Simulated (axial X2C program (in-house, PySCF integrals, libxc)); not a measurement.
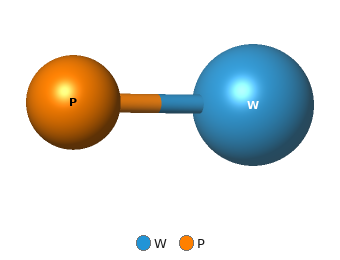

The molecule at the reference distance of 2.124 Å.

**Run report: WP, relativistic diatomic calculation**

WP, single determinant with Ω = 3/2 (not the lowest found). Computed at this level: PBE0, two-component X2C with atomic mean-field Coulomb and Gaunt terms, W dyall-v3z, P dyall-v3z (cores contracted) (axial X2C program (in-house, PySCF integrals, libxc)).

**Input**
```
{"zs": [74, 15], "q": 0, "bas": ["dyall-v3z", "dyall-v3z"], "levels": ["PBE0", "HF", "PBE50", "PBEsol"], "cc": false, "r0": 2.22, "npts": 10, "nst": 2, "ntry": 6}
```

The line is the task of a batch: nuclear charges, charge, bases, the levels to run, a first guess of the distance and further settings. This report covers PBE0 with spin-orbit coupling. The log is that of the reference distance 2.124 Å, started from orbitals converged before.

Launched within a batch (the task file carries these settings):
```bash
python <driver script> task.json out
```

**The program's output**
```
two-component X2C + atomic mean field  PBE0
basis functions 213  fitting functions 1184  grid points 5080
iter        total energy     max residual
   1     -16484.262926850     2.69e-05
   2     -16484.262926899     3.11e-05
   3     -16484.262926914     2.53e-05
   4     -16484.262926940     1.43e-05
   5     -16484.262926994     8.81e-06
   6     -16484.262927003     2.60e-06
   7     -16484.262927004     1.35e-06
converged
one-electron -23157.10891143  Coulomb 6761.92011192  exact exchange -86.46048800  xc functional -265.10638549  nuclear repulsion 276.54741249  atomic mean-field constant -14.05466650
```

**The points of the curve**

| R (Å) | E (hartree) | dipole (D; origin at the first atom, positive when the second is positive) | highest filled (eV) | lowest empty (eV) |
| --- | --- | --- | --- | --- |
| 1.848 | −16484.221025 | −1.99 | −5.67 | −3.16 |
| 1.933 | −16484.249864 | −2.20 | −5.69 | −3.24 |
| 1.997 | −16484.260586 | −2.34 | −5.71 | −3.30 |
| 2.060 | −16484.264326 | −2.46 | −5.71 | −3.36 |
| 2.124 | −16484.262927 | −2.56 | −5.70 | −3.43 |
| 2.198 | −16484.257004 | −2.61 | −5.67 | −3.50 |
| 2.273 | −16484.248478 | −2.61 | −5.62 | −3.55 |
| 2.368 | −16484.235947 | −2.54 | −5.55 | −3.59 |
| 2.485 | −16484.220203 | −2.40 | −5.47 | −3.62 |

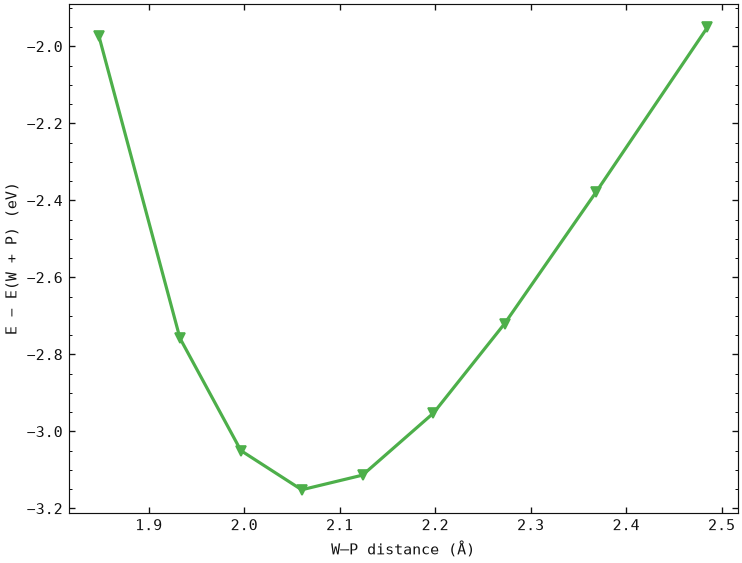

Energy at 9 bond lengths, for one set of occupations held fixed; the line joins the points. A polynomial of degree 6 through 9 points gives rₑ = 2.072 Å, ωₑ = 574.0 cm⁻¹, ωₑxₑ = 3.3 cm⁻¹ and Bₑ = 0.1482 cm⁻¹. The minimum lies 3.15 eV below W + P, each computed as one determinant at the same level.

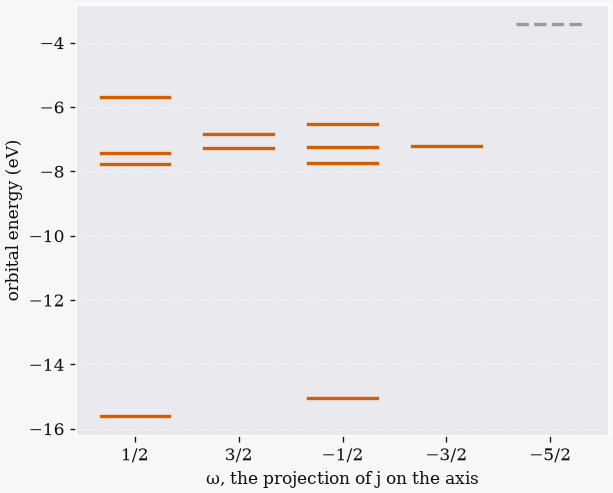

Orbital energies near the frontier at 2.12 Å, filled (solid) and empty (dashed). The highest filled spinor (1/2; 52 % W s, 37 % W d) lies at −5.70 eV, the lowest empty one (−5/2; 99 % W d) at −3.43 eV.

**Key numbers**

- outcome: converged
- bond length rₑ: 2.072 Å
- ωₑ: 574.0 cm⁻¹
- energy at the minimum: −16484.26439 hartree
- depth below the fragments: 3.15 eV
- hardware: 1 thread of Arm Neoverse N1, 54 GiB of memory available, shared host
- wall time: 23 s

**Notes**

Caveats: 9 of the 10 points asked for were kept.
